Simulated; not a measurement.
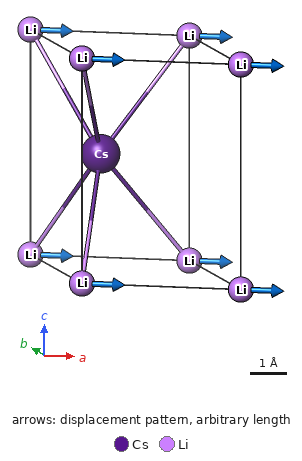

Phonons of solid CsLi (a generated structure), at the zone centre. The optical levels lie at 83 (×2), 189 cm⁻¹. One mode is drawn. The blue arrows give the relative displacements of the atoms. A ball-and-stick model of the cell of the calculation, seen slightly off an axis.

These are results of an electronic-structure code, DFT PBE+D3(BJ), scalar-relativistic, plane waves, PAW, not measurements. (plane-wave cutoff 420 eV; k-point mesh 12 × 12 × 8; occupations fermi dirac; smearing width 0.15 eV; no spin polarisation)

The frequencies depend somewhat on the k-mesh and the smearing.

To which level does it belong?

Answer. The level at 83 cm⁻¹. This is the E′ mode (doubly degenerate; one member of the set is drawn), the lowest optical level, infrared- and Raman-active by symmetry. The Li sublattice moves against the Cs sublattice, along a; the kinetic energy is shared as Li 95 %, Cs 5 %. The crystal is a metal, so free carriers screen the infrared response.

The PBE+D3(BJ) phonon run behind this took 2 min on one thread (processor not recorded). The program was a development build.
